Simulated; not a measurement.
# Layer-resolved density of states of Y/Cu(111)

The density of states of Y/Cu(111), projected onto the atoms of each layer (PBE, 6 × 6 k-points in the plane). Symbols along the top name the layers, the dashed line is the Fermi level. The brightest or darkest 1 % of values share one colour.

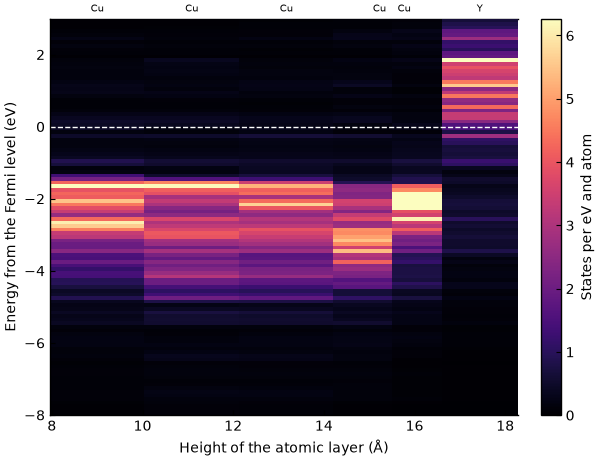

Within 1 eV of the Fermi level the Y layer at 17.4 Å (one atom a cell, where full layers have four) has the most states, 2.06 per eV and atom, and the Cu layers at 13.2, 15.2 and 15.8 Å the fewest, 0.24. There is one Y atom to 22.6 Å² of surface. Y sits on the upper face alone, in fcc hollows; whether it would rather sit elsewhere isn't told here. The lower face is bare. Only some of the empty bands were computed, so the map stops below the last of them and may lack states near its top.

Cost of the run (relaxation of atoms and DOS, PBE, YCu16, 17 atoms, k-mesh 6×6×1, cutoff 420 eV): 5 min of wall time on 4 threads of Arm Neoverse V1, shared host.
